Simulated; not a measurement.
**Simulated STM of W(110)-(rectangular two-atom cell)-Cl, longbridge site**

What would an STM show on W(110)-(rectangular two-atom cell)-Cl, longbridge site at several biases?

Calculated with an electronic-structure code; plane-wave DFT, PBEsol, built-in PAW, in the first sound run; inputs show where later runs differ.

### 1. Set-up

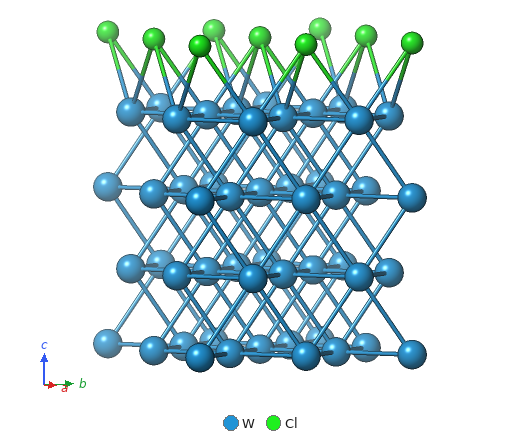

The starting structure, seen from the side, with the c axis up (tungsten blue, chlorine green). 2×2×1 cells are drawn. Some periodic images of atoms are drawn too.

The cell holds 9 atoms: 8 W and 1 Cl. Cell: a = 4.469 Å, b = 3.160 Å, c = 25.883 Å, α = 90.0°, β = 90.0°, γ = 90.0°. Vacuum lies along c.

### 2. Relaxing the slab

The structure is relaxed first, because levels and dipoles at a surface follow the positions of the outer atoms.

Input file input.yaml:

```yaml
crystal:
  lattice:
    - [4.4689148571, 0.0, 0.0]
    - [0.0, 3.16, 0.0]
    - [0.0, 0.0, 25.8832768707]
  atoms:
    - { symbol: W, position: [0.0, 0.0, 0.328397368] }
    - { symbol: W, position: [0.5, 0.5, 0.328397368] }
    - { symbol: W, position: [0.0, 0.5, 0.4147255961] }
    - { symbol: W, position: [0.5, 0.0, 0.4147255961] }
    - { symbol: W, position: [0.0, 0.0, 0.5010538241] }
    - { symbol: W, position: [0.5, 0.5, 0.5010538241] }
    - { symbol: W, position: [0.0, 0.5, 0.5873820522] }
    - { symbol: W, position: [0.5, 0.0, 0.5873820522] }
    - { symbol: Cl, position: [0.0, 0.0, 0.671602632] }
kpoints:
  mp_grid: { grid: [6, 9, 1] }
hamiltonian:
  xc: pbesol
scf:
  occupations: { method: fermi_dirac, width: 0.1 }
  convergence: { dr2_threshold: 1.0e-08 }
efield:
  axis: 3
  dipole_correction: true
  ramp_position: 0.97
  ramp_width: 0.06
relax:
  f_tol: 0.015
  max_steps: 90
  constraints: [{ sites: [0, 1, 2, 3] }]
output:
  write_potential: true
  write_density: true
  volumetric_format: npy
```

On the command line:

```sh
$ dft run input.yaml --threads 2 --pin off --max-ram 3072MiB --backend cpu --events-out ev --progress --plain --runs-dir out
```

Numbers of over 12 decimals in the logs are rounded to 6 here.

Output:

```text
Engine: dft, aarch64-unknown-linux-gnu
Pseudopotentials: kind: paw
Pseudopotential: W, paw, valence charge 14, recommended cutoff 420 eV (normal), W.paw
Pseudopotential: Cl, paw, valence charge 7, recommended cutoff 420 eV (normal), Cl.paw
Functional definition: PBEsol
  exchange = pbesol_x
  correlation = pbesol_c
Crystal: 9 atoms, lattice volume = 365.518 Å³
Basis set: ecut = 420 eV, 7163 PW (Γ), exchange–correlation on 60×48×360 points (8 copies of the dense FFT grid, shifted against one another)
Bands: 72, of which v1, the nominal top of the filled ones, is band 60 counted from 1 (59 counted from 0)
Symmetry: 4 space group operations
Space group: Pmm2 (ITA 25), of the structure as read, at distance tolerance 7.1e-5 Å
k-points: 20 of 54
Non-local potential: W, projectors of the file, l = 0: 3, l = 1: 2, l = 2: 2, l = 3: 1
Non-local potential: Cl, projectors of the file, l = 0: 2, l = 1: 2, l = 2: 2
PAW form: soft (Blöchl's): semilocal exchange-correlation on the pseudo side does not see the compensation charge
PAW frozen core: W, regenerated for the run's functional, and the local potential with it (the file was generated under x = pbe(κ = 0.804, μ = 0.219515), c = pbe(β = 0.066725))
PAW frozen core: Cl, regenerated for the run's functional, and the local potential with it (the file was generated under x = pbe(κ = 0.804, μ = 0.219515), c = pbe(β = 0.066725))
PAW one-centre angular grid: W, 590 points (default); XC on 64 Gauss nodes
PAW one-centre angular grid: Cl, 110 points (default); XC on 64 Gauss nodes
Initial density: superposition of atomic densities (neutral atoms: chi_scale 0, normalization atom), corrected by the library's trained network
Initial wavefunctions: pseudopotential atomic-orbital guess
Functional: x = pbesol(κ = 0.804, μ = 0.123457), c = pbesol(β = 0.046)
SCF iter   1: F=—  HF=-83109.210882 eV  |F-HF|=—  |Δ(HF+E_count)|=         —  Δρ=9.75e-3  dr2=4.50e0  ethr=1.77e-3  p=-0.021 e·Å  D=-1.03e-2 V/Å  ΔV_dip=0.27 eV  dr2_dipole=1.90e-1  V_vac-E_F(+/−)=5.42/5.15 eV  ⟨swp⟩=8.9  Hψ=6945  notcnv=0
efield: sawtooth ramp at fractional position 0.9700 (set: `efield.ramp_position`, or a place that a band, a saddle search or an elastic batch's reference lends), width 0.0600; the density the first Hamiltonian is built on has a dipole p = -0.021 e·Å; the dipole correction subtracts the counter field D = -1.03e-2 V/Å, which shifts the + side's vacuum level by +0.27 eV against the − side's; the planar-averaged density in the ramp window peaks in size at 2.3e-5 e/Å³
preconditioner: auto → LDOS  [metal: Δε(μ)=0.017 eV  Ē_g=5.296 eV  σ=0.100 eV  W_gap=0.04  n_scr=66 (ndim 8)  ℏωp=14.4 eV  f_vac=0.540  D(μ)=6.48/eV (n_scr^D=32)  β→1.0]
SCF iter   2: F=—  HF=-83109.033775 eV  |F-HF|=—  |Δ(HF+E_count)|=   1.77e-1  Δρ=4.06e-3  dr2=4.26e-1  ethr=1.77e-3  p=0.019 e·Å  D=9.42e-3 V/Å  ΔV_dip=-0.24 eV  dr2_dipole=4.46e-2  V_vac-E_F(+/−)=4.80/5.04 eV  ⟨swp⟩=2.8  Hψ=1903  notcnv=0
SCF iter   3: F=—  HF=-83109.014124 eV  |F-HF|=—  |Δ(HF+E_count)|=   1.97e-2  Δρ=7.77e-4  dr2=7.97e-3  ethr=3.58e-4  p=0.011 e·Å  D=5.65e-3 V/Å  ΔV_dip=-0.15 eV  dr2_dipole=1.18e-4  V_vac-E_F(+/−)=4.88/5.02 eV  ⟨swp⟩=2.4  Hψ=1753  notcnv=0
SCF iter   4: F=—  HF=-83109.014484 eV  |F-HF|=—  |Δ(HF+E_count)|=   3.60e-4  Δρ=3.12e-4  dr2=1.19e-3  ethr=6.70e-6  p=0.014 e·Å  D=6.92e-3 V/Å  ΔV_dip=-0.18 eV  dr2_dipole=6.52e-5  V_vac-E_F(+/−)=4.84/5.02 eV  ⟨swp⟩=3.0  Hψ=2303  notcnv=0
SCF iter   5: F=—  HF=-83109.014425 eV  |F-HF|=—  |Δ(HF+E_count)|=   5.87e-5  Δρ=1.16e-4  dr2=1.39e-4  ethr=1.00e-6  p=0.014 e·Å  D=7.11e-3 V/Å  ΔV_dip=-0.18 eV  dr2_dipole=9.01e-6  V_vac-E_F(+/−)=4.83/5.02 eV  ⟨swp⟩=2.2  Hψ=2013  notcnv=0
SCF iter   6: F=—  HF=-83109.014412 eV  |F-HF|=—  |Δ(HF+E_count)|=   1.36e-5  Δρ=3.08e-5  dr2=1.30e-5  ethr=1.17e-7  p=0.015 e·Å  D=7.22e-3 V/Å  ΔV_dip=-0.19 eV  dr2_dipole=6.09e-7  V_vac-E_F(+/−)=4.83/5.02 eV  ⟨swp⟩=2.9  Hψ=2170  notcnv=0
SCF iter   7: F=—  HF=-83109.014341 eV  |F-HF|=—  |Δ(HF+E_count)|=   7.05e-5  Δρ=9.19e-6  dr2=6.21e-7  ethr=1.09e-8  p=0.015 e·Å  D=7.23e-3 V/Å  ΔV_dip=-0.19 eV  dr2_dipole=1.45e-8  V_vac-E_F(+/−)=4.83/5.02 eV  ⟨swp⟩=2.5  Hψ=2118  notcnv=0
SCF iter   8: F=—  HF=-83109.014305 eV  |F-HF|=—  |Δ(HF+E_count)|=   3.64e-5  Δρ=3.66e-6  dr2=1.15e-7  ethr=5.22e-10  p=0.015 e·Å  D=7.24e-3 V/Å  ΔV_dip=-0.19 eV  dr2_dipole=4.66e-13  V_vac-E_F(+/−)=4.83/5.02 eV  ⟨swp⟩=3.6  Hψ=3244  notcnv=0
SCF iter   9: F=-83109.014305 eV  HF=-83109.014305 eV  |F-HF|=6.18e-9  |Δ(HF+E_count)|=   1.91e-8  Δρ=9.23e-7  dr2=4.80e-9  ethr=8.40e-12  p=0.015 e·Å  D=7.23e-3 V/Å  ΔV_dip=-0.19 eV  dr2_dipole=1.27e-11  V_vac-E_F(+/−)=4.83/5.02 eV  ⟨swp⟩=10.0  Hψ=12059  notcnv=0
SCF 1 converged in 9 iterations: F = -83109.014305 eV  dr2 = 4.80e-9
  greatest PAW one-centre occupation: 1.000 electrons in one spin orbital (limit 2), on the W atom at site 1 (counted from 0), in its partial waves of l = 0
relax step   1: F+E_penalty+E_count = -83109.01430500 eV  Δ(F+E_penalty+E_count) = +0.000e0 eV  max|allowed force component| = 1.200e0 eV/Å  Δτ_max = 0.0000 Å  (9 SCF iters, accepted)
Initial density: handed on by an earlier stage of this run
Initial wavefunctions: those handed on with the density
iter 1 solved again at ethr=4.95e-4 eV; its pass at ethr=3.10e-3 eV (dr2=5.89e-1 eV) is discarded
SCF iter   1: F=—  HF=-83109.249968 eV  |F-HF|=—  |Δ(HF+E_count)|=         —  Δρ=7.22e-3  dr2=6.08e-1  ethr=4.95e-4  p=0.015 e·Å  D=7.23e-3 V/Å  ΔV_dip=-0.19 eV  dr2_dipole=3.85e-2  V_vac-E_F(+/−)=4.82/5.01 eV  ⟨swp⟩=2.0  Hψ=5328  notcnv=0
efield: sawtooth ramp at fractional position 0.9700 (set: `efield.ramp_position`, or a place that a band, a saddle search or an elastic batch's reference lends), width 0.0600; the density the first Hamiltonian is built on has a dipole p = 0.015 e·Å; the dipole correction subtracts the counter field D = 7.23e-3 V/Å, which shifts the + side's vacuum level by -0.19 eV against the − side's; the planar-averaged density in the ramp window peaks in size at 3.0e-6 e/Å³
preconditioner: auto → LDOS  [metal: Δε(μ)=0.025 eV  Ē_g=5.431 eV  σ=0.100 eV  W_gap=0.06  n_scr=66 (ndim 8)  ℏωp=14.4 eV  f_vac=0.545  D(μ)=6.55/eV (n_scr^D=32)  β→1.0]
SCF iter   2: F=—  HF=-83109.196925 eV  |F-HF|=—  |Δ(HF+E_count)|=   5.30e-2  Δρ=3.91e-3  dr2=1.49e-1  ethr=4.95e-4  p=0.048 e·Å  D=2.40e-2 V/Å  ΔV_dip=-0.62 eV  dr2_dipole=1.24e-3  V_vac-E_F(+/−)=4.38/5.00 eV  ⟨swp⟩=3.5  Hψ=2551  notcnv=0
[...]
SCF iter   5: F=—  HF=-83109.220016 eV  |F-HF|=—  |Δ(HF+E_count)|=   5.82e-5  Δρ=5.93e-5  dr2=3.61e-5  ethr=9.25e-7  p=0.069 e·Å  D=3.42e-2 V/Å  ΔV_dip=-0.89 eV  dr2_dipole=2.37e-9  V_vac-E_F(+/−)=4.13/5.02 eV  ⟨swp⟩=2.3  Hψ=2243  notcnv=0
SCF iter   6: F=—  HF=-83109.219946 eV  |F-HF|=—  |Δ(HF+E_count)|=   6.96e-5  Δρ=1.82e-5  dr2=1.72e-6  ethr=3.04e-8  p=0.069 e·Å  D=3.42e-2 V/Å  ΔV_dip=-0.89 eV  dr2_dipole=3.38e-9  V_vac-E_F(+/−)=4.13/5.02 eV  ⟨swp⟩=2.6  Hψ=2486  notcnv=0
SCF iter   7: F=—  HF=-83109.219918 eV  |F-HF|=—  |Δ(HF+E_count)|=   2.79e-5  Δρ=6.83e-6  dr2=3.61e-7  ethr=1.45e-9  p=0.069 e·Å  D=3.42e-2 V/Å  ΔV_dip=-0.89 eV  dr2_dipole=1.15e-8  V_vac-E_F(+/−)=4.13/5.02 eV  ⟨swp⟩=3.4  Hψ=2957  notcnv=0
SCF iter   8: F=—  HF=-83109.219918 eV  |F-HF|=—  |Δ(HF+E_count)|=   2.81e-8  Δρ=1.99e-6  dr2=1.33e-8  ethr=3.03e-10  p=0.069 e·Å  D=3.42e-2 V/Å  ΔV_dip=-0.89 eV  dr2_dipole=4.43e-10  V_vac-E_F(+/−)=4.13/5.02 eV  ⟨swp⟩=2.2  Hψ=2145  notcnv=0
SCF iter   9: F=-83109.219918 eV  HF=-83109.219918 eV  |F-HF|=5.36e-9  |Δ(HF+E_count)|=   5.59e-8  Δρ=7.08e-7  dr2=3.44e-9  ethr=8.40e-12  p=0.069 e·Å  D=3.42e-2 V/Å  ΔV_dip=-0.89 eV  dr2_dipole=3.61e-12  V_vac-E_F(+/−)=4.13/5.02 eV  ⟨swp⟩=11.8  Hψ=11159  notcnv=0
SCF 3 converged in 9 iterations: F = -83109.219918 eV  dr2 = 3.44e-9
relax step   3: F+E_penalty+E_count = -83109.21991826 eV  Δ(F+E_penalty+E_count) = -5.690e-2 eV  max|allowed force component| = 1.716e-1 eV/Å  Δτ_max = 0.1287 Å  (9 SCF iters, accepted)
[...]
relax step   4: F+E_penalty+E_count = -83109.22773869 eV  Δ(F+E_penalty+E_count) = -7.820e-3 eV  max|allowed force component| = 4.212e-2 eV/Å  Δτ_max = 0.0411 Å  (8 SCF iters, accepted)
[...]
relax step   5: F+E_penalty+E_count = -83109.22779809 eV  Δ(F+E_penalty+E_count) = -5.941e-5 eV  max|allowed force component| = 1.610e-2 eV/Å  Δτ_max = 0.0032 Å  (6 SCF iters, accepted)
SCF iter   1: F=—  HF=-83109.227903 eV  |F-HF|=—  |Δ(HF+E_count)|=         —  Δρ=6.02e-5  dr2=4.02e-5  ethr=3.82e-7  p=0.070 e·Å  D=3.48e-2 V/Å  ΔV_dip=-0.90 eV  dr2_dipole=1.29e-5  V_vac-E_F(+/−)=4.11/5.02 eV  ⟨swp⟩=2.0  Hψ=2332  notcnv=0
efield: sawtooth ramp at fractional position 0.9700 (set: `efield.ramp_position`, or a place that a band, a saddle search or an elastic batch's reference lends), width 0.0600; the density the first Hamiltonian is built on has a dipole p = 0.070 e·Å; the dipole correction subtracts the counter field D = 3.48e-2 V/Å, which shifts the + side's vacuum level by -0.90 eV against the − side's; the planar-averaged density in the ramp window peaks in size at 2.8e-6 e/Å³
SCF iter   2: F=—  HF=-83109.227828 eV  |F-HF|=—  |Δ(HF+E_count)|=   7.50e-5  Δρ=1.82e-5  dr2=3.33e-6  ethr=3.38e-8  p=0.070 e·Å  D=3.49e-2 V/Å  ΔV_dip=-0.90 eV  dr2_dipole=1.09e-11  V_vac-E_F(+/−)=4.11/5.02 eV  ⟨swp⟩=2.0  Hψ=2044  notcnv=0
SCF iter   3: F=—  HF=-83109.227809 eV  |F-HF|=—  |Δ(HF+E_count)|=   1.91e-5  Δρ=8.98e-6  dr2=9.19e-7  ethr=2.79e-9  p=0.070 e·Å  D=3.49e-2 V/Å  ΔV_dip=-0.90 eV  dr2_dipole=1.25e-8  V_vac-E_F(+/−)=4.11/5.02 eV  ⟨swp⟩=3.1  Hψ=2815  notcnv=0
SCF iter   4: F=—  HF=-83109.227809 eV  |F-HF|=—  |Δ(HF+E_count)|=   6.00e-8  Δρ=1.73e-6  dr2=2.86e-8  ethr=7.73e-10  p=0.070 e·Å  D=3.49e-2 V/Å  ΔV_dip=-0.90 eV  dr2_dipole=1.16e-9  V_vac-E_F(+/−)=4.11/5.02 eV  ⟨swp⟩=2.3  Hψ=2042  notcnv=0
SCF iter   5: F=-83109.227809 eV  HF=-83109.227809 eV  |F-HF|=4.48e-9  |Δ(HF+E_count)|=   6.17e-9  Δρ=3.86e-7  dr2=9.42e-10  ethr=8.40e-12  p=0.070 e·Å  D=3.49e-2 V/Å  ΔV_dip=-0.90 eV  dr2_dipole=1.07e-10  V_vac-E_F(+/−)=4.11/5.02 eV  ⟨swp⟩=11.4  Hψ=11041  notcnv=0
SCF 6 converged in 5 iterations: F = -83109.227809 eV  dr2 = 9.42e-10
relax step   6: F+E_penalty+E_count = -83109.22780930 eV  Δ(F+E_penalty+E_count) = -1.120e-5 eV  max|allowed force component| = 2.133e-4 eV/Å  Δτ_max = 0.0009 Å  (5 SCF iters, accepted)
NSCF: frozen V_eff on 20 k-points
the search or the solves at the SCF's close seem to have found levels that the self-consistency loop had missed (the run counts 1). By its estimate they hold under 1e-12 electrons; where the run keeps them, the occupations were computed again with them
WARN: The output density's exchange-correlation potential varies sharply where the density is thin. Do not read a vacuum level from v_tot or v_xc, or from such a field of the output density. On a cell that repeats whose density bears no net charge and no dipole along the vacuum's axis use v_es (v_loc + v_h of the components); under efield.dipole_correction with no amplitude use v_es + v_field, which holds any externa [...]
SCF converged after 5 iterations
Free energy (F): -83109.227809 eV
Harris-Foulkes:  -83109.227809 eV  (|F-HF|=4.48e-9)
Internal energy: -83109.017708 eV  (E = F + TS)
E sigma→0 (E₀):  -83109.122759 eV
Entropy (-TS):   -0.210102 eV (-23.345 meV/atom)
Fermi energy:    5.547287 eV
Dipole field:    D = 0.034866 V/Å  (p = 0.070429 e·Å, saw-weighted, corrected)
Work function:   Φ+ = 4.1137 eV   Φ− = 5.0162 eV
Levels:          The Fermi level and band energies are counted from a zero that moves with the ramp; work functions are not
--- Per-component energies (eV) ---
  E_band       = -2583.577508
  E_kinetic    = 3754.188408
  E_local      = -163107.647269  (includes V_loc(G=0)·N_el)
  E_nonlocal   = 59.305022
  E_hartree    = 79871.770562
  E_xc         = -2220.737993
  E_vxc        = -2021.434052  (∫ρ·V_xc dr)
  E_paw        = -68130.850694  (= ΣΔE_a)
  E_vpaw       = -1014.853562  (= ΣTr[D̂ρ^β])
  E_aug_tail   = -0.000395  (compensation charges beyond the density's cutoff)
  E_efield     = 0.001228  (sawtooth field / dipole correction)
  E_vefield    = 3.329245  (∫n·V_field dr)
  E_ewald      = 66663.100653
  E_core_change = 1.852770  (= ΣΔE_core)
  E_smearing   = -0.210102  (= −TS)
  E_closure    = -0.000000  (closes the sum)
  Σ components = -83109.227809   (vs F -83109.227809, Δ=0.00e0)
--- Forces (eV/Å), atoms counted from 1 ---
  atom   1  W      0.00000000     0.00000000     0.55924382
  atom   2  W      0.00000000     0.00000000     0.81489800
  atom   3  W     -0.00000000     0.00000000    -0.42930060
  atom   4  W     -0.00000000     0.00000000    -0.94477000
  atom   5  W     -0.00000000     0.00000000    -0.00007070
  atom   6  W     -0.00000000     0.00000000    -0.00014570
  atom   7  W      0.00000000     0.00000000     0.00019518
  atom   8  W      0.00000000     0.00000000     0.00016598
  atom   9  Cl    -0.00000000     0.00000000    -0.00021333
  max |Σ_I F_I| component: 2.65e-6 eV/Å
--- Band table (eV; the first three rows and the last of 20) ---
  k-point 0: bands = [... 56 lower, 4.6992, 5.3506, 5.7099, 6.2495, 6.4024, 6.4081, 6.6913, 6.9268, ... 8 higher]
  k-point 1: bands = [... 56 lower, 4.8686, 5.3616, 5.4300, 6.0646, 6.2862, 6.5890, 6.9821, 7.0154, ... 8 higher]
  k-point 2: bands = [... 56 lower, 4.4615, 4.8554, 5.6442, 5.8915, 6.1873, 6.1976, 6.4580, 6.5220, ... 8 higher]
  k-point 19: bands = [... 56 lower, 5.5736, 6.0813, 6.0862, 6.8639, 7.1355, 7.2115, 7.2678, 7.4432, ... 8 higher]
--- Relaxed structure (6 steps of the walk, 6 accepted, 0 SCFs on fresh bases) ---
  F+E_penalty+E_count = -83109.22780930 eV   max|allowed force component| = 2.133e-4 eV/Å
  atoms:
    - { symbol: W, position: [0.0, 0.0, 0.328397368] }
    - { symbol: W, position: [0.500000, 0.500000, 0.328397368] }
    - { symbol: W, position: [0.0, 0.500000, 0.4147255961] }
    - { symbol: W, position: [0.500000, 0.0, 0.4147255961] }
    - { symbol: W, position: [-1.7455166987286903e-18, 0.0, 0.499244] }
    - { symbol: W, position: [0.500000, 0.500000, 0.502231] }
    - { symbol: W, position: [-2.7016850204891282e-18, 0.500000, 0.584581] }
    - { symbol: W, position: [0.500000, 0.0, 0.584189] }
    - { symbol: Cl, position: [-1.081677835553549e-17, 0.0, 0.660388] }
```

The job ended after 4.3 min (2 threads of Arm Neoverse N1, shared host; peak memory 0.8 GiB; 8.6 min of CPU time).

This run has no spin polarisation although its electron count is odd.

Relaxation path:

```csv
step,energy less that of the first step (eV),largest force component (eV/Å)
1,0.0000,1.2004
2,-0.1487,1.0399
3,-0.2056,0.1716
4,-0.2134,0.0421
5,-0.2135,0.0161
6,-0.2135,0.0002
```

Forces are held to the 4 operations that the run works with; a distortion that breaks them can't arise in this run.

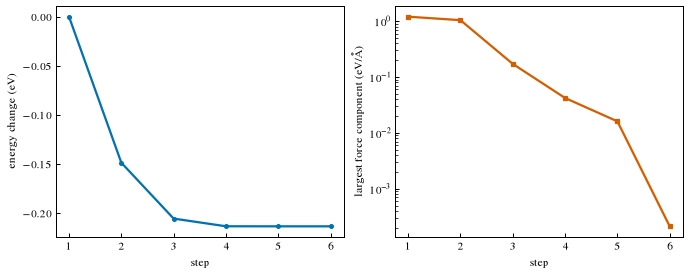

Energy and largest force along the relaxation.

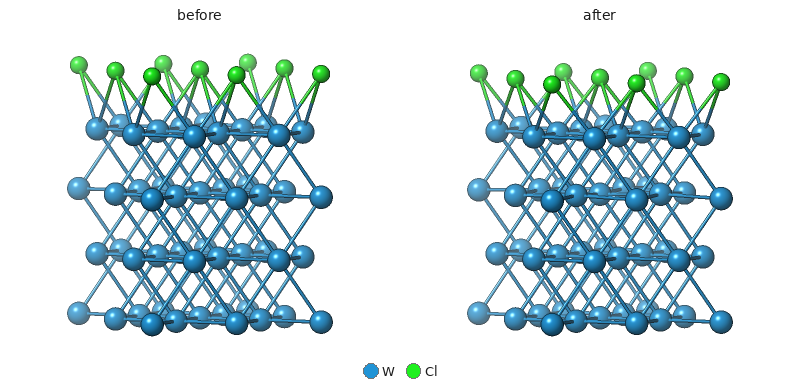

The structure before and after the relaxation, drawn at the same scale.

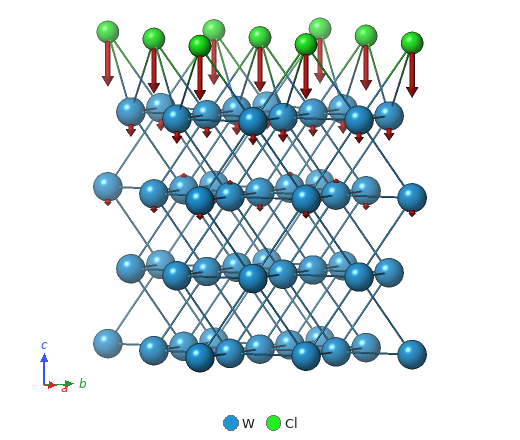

Displacements in the relaxation, exaggerated; the longest in the cell stands for 0.29 Å. 2×2×1 cells are drawn. Some periodic images of atoms are drawn too.

The atoms that moved most (Å):

```csv
atom,dx,dy,dz,length
Cl9,0.000,0.000,-0.290,0.290
W8,0.000,0.000,-0.083,0.083
W7,0.000,0.000,-0.072,0.072
W5,0.000,0.000,-0.047,0.047
W6,0.000,0.000,0.030,0.030
```

This step gave:

```
energy at zero smearing        : -83109.1228 eV
work function, upper face      : 4.114 eV
work function, lower face      : 5.016 eV
dipole along the normal        : 0.07043 e·Å
step between the vacuum levels : -0.9024 eV
```

The relaxation took 6 steps and lowered the energy by 0.21 eV; the largest force on the free atoms ends at 2.1e-4 eV/Å.

The work function of the upper face is 4.11 eV.

[end of part 1 of 3]

[Logs are printed without paths, hosts, clocks, repeated set-up lines and the standing remarks that a program may print on its own settings, such as how far it seeks lower states.]

[Hosts, paths, dates, database ids (printed as entryN), source tags and the programs' standing remarks are cut or masked in the printed files.]
